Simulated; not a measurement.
# CH$_{7}$BFN: nudged elastic band (part 2 of 2)

The same run, continued: CH$_{7}$BFN; RKS B3LYP/6-31G*. It belongs to a series of runs on one base structure; here: band between the two ends.

Geometry of the input (Å):
```
B  -0.1171  -0.2151  -0.1841
H  -0.2069  -0.4562  1.0003
C  1.2889  0.0225  -0.8466
H  1.9653  -0.8227  -0.6581
H  1.2515  0.1921  -1.9300
H  1.7576  0.9009  -0.3816
N  -1.3221  -0.1832  -0.8831
H  -2.2250  -0.3157  -0.4491
H  -1.3772  0.0027  -1.8764
F  0.1971  2.0902  1.5354
H  0.0313  1.1683  1.6127
```

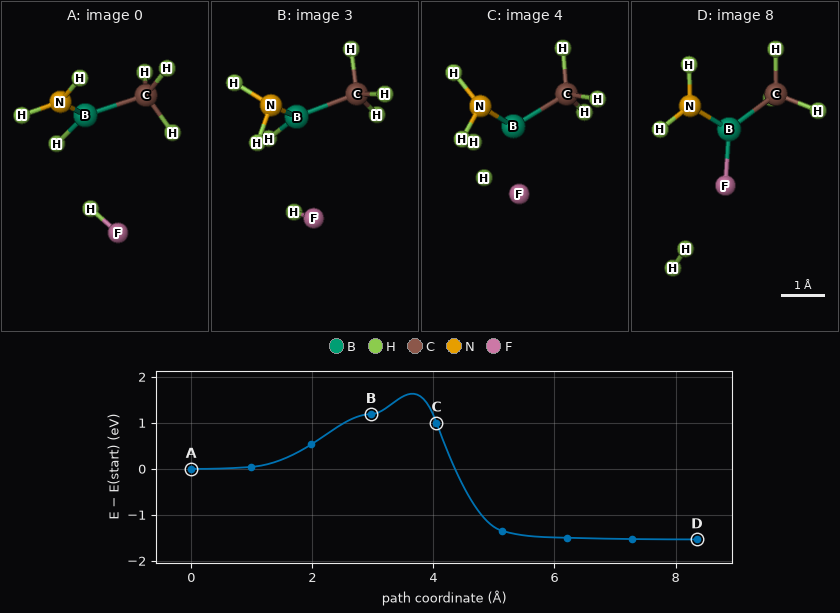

**Figure 1.** Images of the last band (counted from 0; ball-and-stick, seen at a tilt) above the energy along the path; the line is a cubic interpolation that uses the forces. The highest image is number 3, 1.192 eV above the start and 2.724 eV above the end (the climbing image); the end lies 1.533 eV below the start. The path is 8.36 Å long. The band converged in 28 iterations.

```
Total energy: -6034.23923100 eV, -221.7542015852 hartree
Atom 0 at    -0.019721    -0.116139    -0.137674 Å, force    -0.002557     0.004528    -0.029029 eV/Å
Atom 1 at    -0.129322    -0.271146     1.072356 Å, force     0.000883    -0.016777     0.012909 eV/Å
Atom 2 at     1.420903    -0.071703    -0.746008 Å, force    -0.004810     0.022697     0.007706 eV/Å
Atom 3 at     1.672565    -1.108205    -1.032320 Å, force    -0.004328    -0.001471     0.002467 eV/Å
Atom 4 at     1.457866     0.513607    -1.671401 Å, force     0.001603    -0.001569    -0.002853 eV/Å
Atom 5 at     2.205023     0.262466    -0.058064 Å, force    -0.000285     0.000026    -0.000799 eV/Å
Atom 6 at    -1.211333    -0.163391    -1.006981 Å, force     0.010162    -0.017718     0.007568 eV/Å
Atom 7 at    -1.729928    -1.026409    -0.823465 Å, force    -0.008209     0.007930     0.020476 eV/Å
Atom 8 at    -1.854378     0.572243    -0.704944 Å, force     0.008609     0.013571    -0.017349 eV/Å
Atom 9 at    -0.343869     2.193074     0.664185 Å, force    -0.004271     0.011212    -0.023971 eV/Å
Atom 10 at    -0.224504     1.599401     1.383916 Å, force     0.003203    -0.022430     0.022875 eV/Å
Dipole moment:    -0.106658    -0.180163     0.411644 e Å
this run last wrote the band of iteration 28 to [file]; this run last wrote the band within `neb.f_tol` of iteration 22 to [file]
```

### The last band as extended XYZ (Å, eV, eV/Å)
```
11
Properties=species:S:1:pos:R:3:forces:R:3 image=0 energy=-6035.43060
B    -0.1171   -0.2151   -0.1841   -0.0039   0.0166  -0.0146
H    -0.2069   -0.4562    1.0003    0.0016  -0.0096   0.0127
C     1.2889    0.0225   -0.8466    0.0120  -0.0055  -0.0011
H     1.9653   -0.8227   -0.6581   -0.0084   0.0134  -0.0016
H     1.2515    0.1921   -1.9300    0.0008  -0.0007   0.0114
H     1.7576    0.9009   -0.3816   -0.0091  -0.0147  -0.0076
N    -1.3221   -0.1832   -0.8831    0.0052  -0.0056   0.0053
H    -2.2250   -0.3157   -0.4491    0.0007  -0.0022  -0.0040
H    -1.3772    0.0027   -1.8764    0.0002   0.0037   0.0019
F     0.1971    2.0902    1.5354    0.0018   0.0062   0.0048
H     0.0313    1.1683    1.6127   -0.0009  -0.0017  -0.0073
11
Properties=species:S:1:pos:R:3:forces:R:3 image=1 energy=-6035.38708
B    -0.0424   -0.2409   -0.1262   -0.0006  -0.0013  -0.0027
H    -0.0898   -0.5503    1.0446   -0.0062   0.0126   0.0025
C     1.3450   -0.0068   -0.8311   -0.0025  -0.0051  -0.0086
H     1.8130   -0.9817   -1.0352    0.0170   0.0062   0.0106
H     1.2789    0.5291   -1.7858   -0.0176  -0.0121  -0.0127
H     2.0421    0.5382   -0.1843   -0.0168   0.0295  -0.0105
N    -1.2708   -0.1848   -0.7838   -0.0033   0.0017   0.0092
H    -2.1514   -0.3864   -0.3319   -0.0202   0.0470   0.0148
H    -1.3764    0.1207   -1.7421    0.0295  -0.0560  -0.0552
F    -0.1075    2.2192    1.2189    0.0205   0.0021   0.0465
H    -0.1973    1.3275    1.4966    0.0002  -0.0246   0.0060
11
Properties=species:S:1:pos:R:3:forces:R:3 image=2 energy=-6034.89844
B    -0.0109   -0.2273   -0.1132   -0.0005  -0.1173   0.0185
H    -0.0434   -0.6114    1.0361    0.0831  -0.3356  -0.0284
C     1.3947    0.0046   -0.7729   -0.0260   0.0741  -0.0156
H     1.6879   -1.0197   -1.0714    0.0280   0.0813  -0.0019
H     1.4167    0.6082   -1.6857   -0.0328   0.0755  -0.0089
H     2.1755    0.3448   -0.0843   -0.0337   0.0994  -0.0110
N    -1.2457   -0.2407   -0.8047   -0.0252  -0.0947   0.2246
H    -2.0042   -0.7925   -0.4377   -0.2813   0.2332   0.4238
H    -1.5941    0.5385   -1.3379    0.2797  -0.0544  -0.6991
F    -0.3032    2.2311    0.7868    0.0312   0.0582   0.0863
H    -0.2300    1.5482    1.4245   -0.0224  -0.0197   0.0117
11
Properties=species:S:1:pos:R:3:forces:R:3 image=3 energy=-6034.23904
B    -0.0197   -0.1161   -0.1377   -0.0026   0.0045  -0.0290
H    -0.1293   -0.2711    1.0724    0.0009  -0.0168   0.0129
C     1.4209   -0.0717   -0.7460   -0.0048   0.0227   0.0077
H     1.6726   -1.1082   -1.0323   -0.0043  -0.0015   0.0025
H     1.4579    0.5136   -1.6714    0.0016  -0.0016  -0.0029
H     2.2050    0.2625   -0.0581   -0.0003   0.0000  -0.0008
N    -1.2113   -0.1634   -1.0070    0.0102  -0.0177   0.0076
H    -1.7299   -1.0264   -0.8235   -0.0082   0.0079   0.0205
H    -1.8544    0.5722   -0.7049    0.0086   0.0136  -0.0173
F    -0.3439    2.1931    0.6642   -0.0043   0.0112  -0.0240
H    -0.2245    1.5994    1.3839    0.0032  -0.0224   0.0229
11
Properties=species:S:1:pos:R:3:forces:R:3 image=4 energy=-6034.42464
B    -0.0502    0.3495   -0.2202   -0.1371   2.0399  -0.3254
H    -0.1270    0.0452    1.3370   -0.0137   1.4174   1.1379
C     1.4017   -0.0372   -0.7153   -0.0686   0.1161   0.1527
H     1.5888   -1.0846   -0.9979   -0.3305   0.0713   0.2021
H     1.4884    0.5339   -1.6537    0.1438   0.0380   0.0807
H     2.2116    0.2782   -0.0531    0.0253   0.0718   0.0478
N    -1.2447   -0.0836   -0.8644   -0.1483   0.2999   0.5617
H    -1.6226   -1.0248   -0.8721    0.4470  -0.0040  -0.1869
H    -1.9783    0.5850   -0.6888   -0.4922   0.0463   0.0357
F    -0.2491    1.8751    0.2696    0.3868  -1.3119  -1.7562
H    -0.1753    0.9469    1.3986    0.1874  -2.7848   0.0498
11
Properties=species:S:1:pos:R:3:forces:R:3 image=5 energy=-6036.77208
B    -0.0708    0.6031   -0.5592   -0.0089   0.1191  -0.1585
H    -0.1467    0.0226    1.8631   -0.0111  -0.0068   0.2388
C     1.3654    0.0173   -0.8333   -0.0159   0.0217  -0.0539
H     1.4155   -1.0664   -0.9860   -0.0825   0.0041   0.0084
H     1.7322    0.4924   -1.7532    0.1148  -0.0245  -0.0436
H     2.0777    0.2872   -0.0444   -0.0616  -0.0011   0.0062
N    -1.2892   -0.0472   -0.8052   -0.0212   0.0168   0.0252
H    -1.4037   -1.0179   -1.0521    0.0982   0.0075  -0.0819
H    -2.1573    0.4427   -0.6398   -0.0823  -0.0590   0.0206
F    -0.1669    1.8867   -0.1224    0.0423   0.0051  -0.1770
H    -0.1127    0.7632    1.8722    0.0284  -0.0829   0.2156
11
Properties=species:S:1:pos:R:3:forces:R:3 image=6 energy=-6036.92735
B    -0.0853    0.5887   -0.6806   -0.0019   0.0034  -0.0029
H    -0.1101    0.2694    2.6619    0.0006   0.0095   0.0311
C     1.3499    0.0143   -0.9878    0.0011  -0.0014  -0.0049
H     1.3481   -1.0352   -1.3020   -0.0033   0.0004  -0.0114
H     1.8347    0.5991   -1.7808    0.0046   0.0029  -0.0016
H     1.9957    0.1022   -0.1051   -0.0031  -0.0076  -0.0026
N    -1.2810   -0.1034   -0.9231    0.0023  -0.0042  -0.0068
H    -1.3136   -1.0374   -1.3024    0.0017  -0.0001  -0.0098
H    -2.1871    0.2917   -0.7114   -0.0013  -0.0040  -0.0031
F    -0.1914    1.8296   -0.1472   -0.0003  -0.0029  -0.0015
H    -0.1164    0.8647    2.2181   -0.0004   0.0041   0.0134
11
Properties=species:S:1:pos:R:3:forces:R:3 image=7 energy=-6036.95528
B    -0.0973    0.4695   -0.6844   -0.0007  -0.0005  -0.0010
H    -0.0878    0.7173    3.1820   -0.0002   0.0070   0.0079
C     1.3499   -0.0084   -1.0850   -0.0003  -0.0010  -0.0008
H     1.3623   -0.9350   -1.6693    0.0000   0.0010  -0.0055
H     1.8620    0.7652   -1.6722    0.0005   0.0022   0.0009
H     1.9632   -0.1668   -0.1886    0.0000  -0.0043  -0.0017
N    -1.2779   -0.1770   -1.0784   -0.0001  -0.0030  -0.0032
H    -1.2886   -1.0079   -1.6501    0.0004   0.0007  -0.0048
H    -2.1940    0.1513   -0.8044    0.0006  -0.0004  -0.0001
F    -0.2298    1.5722    0.0930    0.0000  -0.0040   0.0040
H    -0.1186    1.0035    2.4970   -0.0001   0.0024   0.0043
11
Properties=species:S:1:pos:R:3:forces:R:3 image=8 energy=-6036.96318
B    -0.1008    0.3147   -0.6687    0.0016  -0.0018  -0.0010
H    -0.0952    1.1628    3.5437   -0.0001   0.0001  -0.0048
C     1.3516   -0.0316   -1.1729   -0.0111   0.0038   0.0011
H     1.3709   -0.7459   -2.0030    0.0005  -0.0035  -0.0045
H     1.8723    0.8778   -1.4995    0.0036   0.0038  -0.0012
H     1.9521   -0.4502   -0.3552    0.0054  -0.0035   0.0056
N    -1.2732   -0.2289   -1.2137   -0.0024  -0.0048  -0.0050
H    -1.2735   -0.8877   -1.9779   -0.0008   0.0077   0.0083
H    -2.1934    0.0101   -0.8698    0.0033  -0.0024  -0.0026
F    -0.2468    1.1903    0.3557   -0.0003   0.0006  -0.0023
H    -0.1206    1.1724    2.8010    0.0003   0.0000   0.0063
```

### Key numbers

```csv
quantity,value
outcome,converged
"highest image above the start",1.192 eV
"highest image above the end",2.724 eV
hardware,"1 thread of Arm Neoverse V2, 24 GiB of memory available, shared host"
wall time,7 min
peak memory,0.16 GiB
```

### Remarks

Whether the highest image is a saddle point, and of what order, was not checked.
